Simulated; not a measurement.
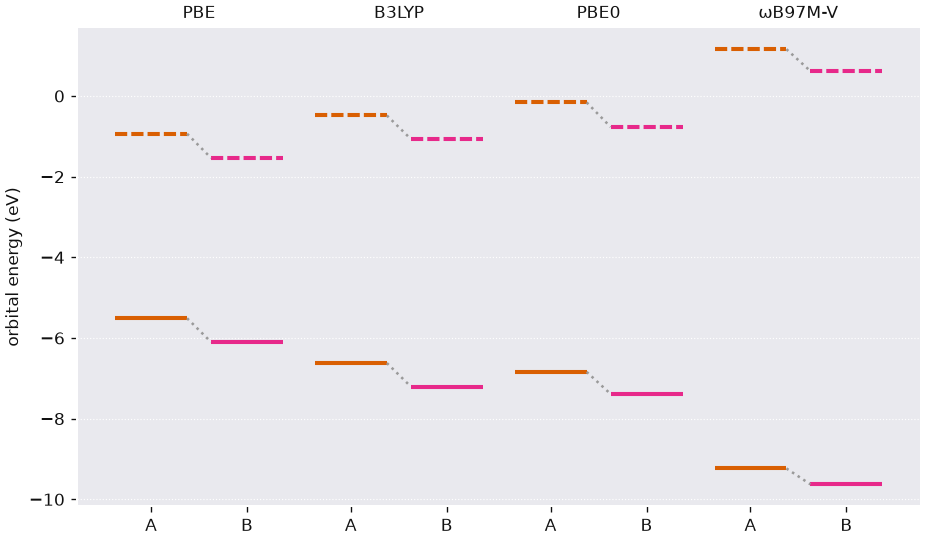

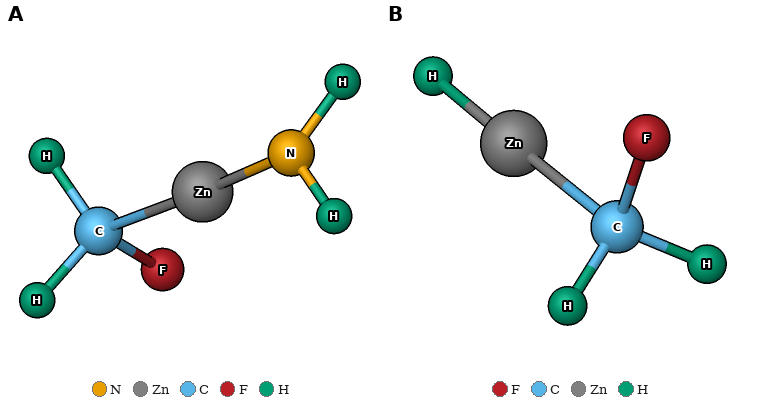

One change: A, CH₄FNZn (SMILES [NH2][Zn][CH2]F), becomes B, CH₃FZn (SMILES F[CH2][ZnH]). NH₂ on Zn is replaced by H. HOMO (solid) and LUMO (dashed) computed in def2-TZVPP at PBE0-D4/def2-TZVP geometries, both minima by their frequencies, gas phase. Empty levels above zero depend strongly on the basis.

**What does the change do to HOMO and LUMO?**

PBE: the HOMO falls by 0.59 eV, the LUMO falls by 0.60 eV, and the separation goes from 4.57 to 4.56 eV. B3LYP: the HOMO falls by 0.58 eV, the LUMO falls by 0.58 eV, and the separation goes from 6.14 to 6.14 eV. PBE0: the HOMO falls by 0.55 eV, the LUMO falls by 0.61 eV, and the separation goes from 6.68 to 6.62 eV. ωB97M-V: the HOMO falls by 0.39 eV, the LUMO falls by 0.54 eV, and the separation goes from 10.39 to 10.25 eV.

**Do the functionals agree on the effect?**

They agree on the direction for both levels; the HOMO shift lies between −0.59 and −0.39 eV and the LUMO shift between −0.61 and −0.54 eV, while the separations themselves differ by up to 5.8 eV between functionals.

Caveats: one conformer of each flexible molecule.
